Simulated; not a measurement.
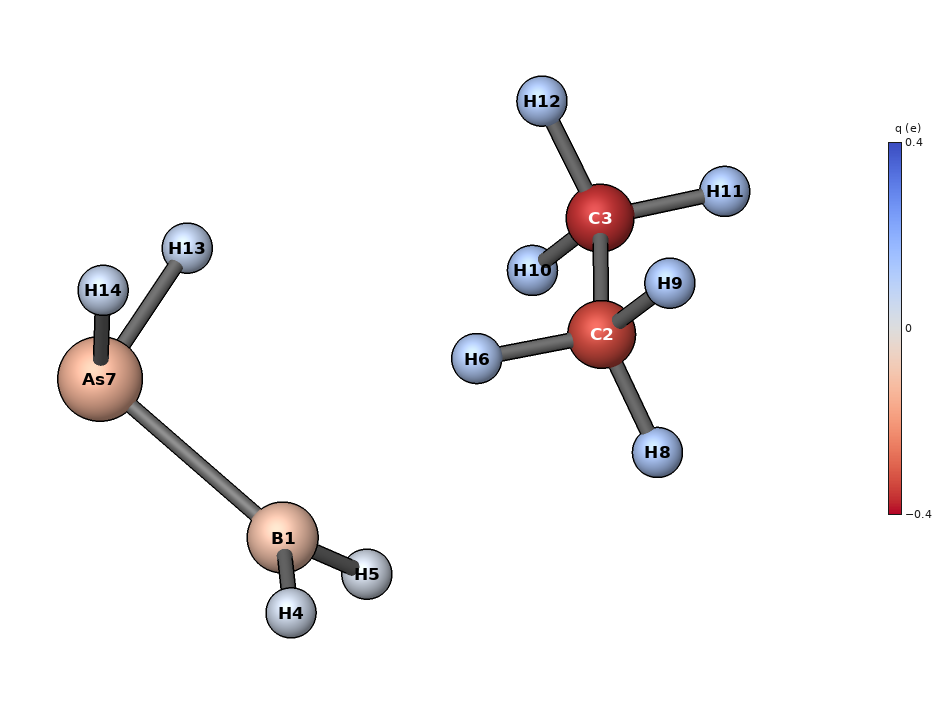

Atoms are coloured by their Mulliken charges. The computed structure is the end point of a PBE0-D4/def2-TZVP optimisation. Method: RKS PBE0-D4/def2-TZVP.

**Which atom carries the highest charge (most positive or least negative)?**

H8, H9, H10, H11, H12 (0.12 e).

**And the lowest?**

C3 (−0.36 e).

List the Mulliken charges.

```
atom  value (e)
  B1      −0.10
  C2      −0.33
  C3      −0.36
  H4       0.04
  H5       0.03
  H6       0.11
 As7      −0.13
  H8       0.12
  H9       0.12
 H10       0.12
 H11       0.12
 H12       0.12
 H13       0.07
 H14       0.06
```

Mulliken values depend strongly on the basis set and can even reverse the polarity of a bond.

Run time: a run of the PBE0-D4/def2-TZVP calculation behind this (14 atoms in its input) took 34 s of wall time on 8 threads of Intel Xeon 6975P-C. The host was shared, and the program was a development build.
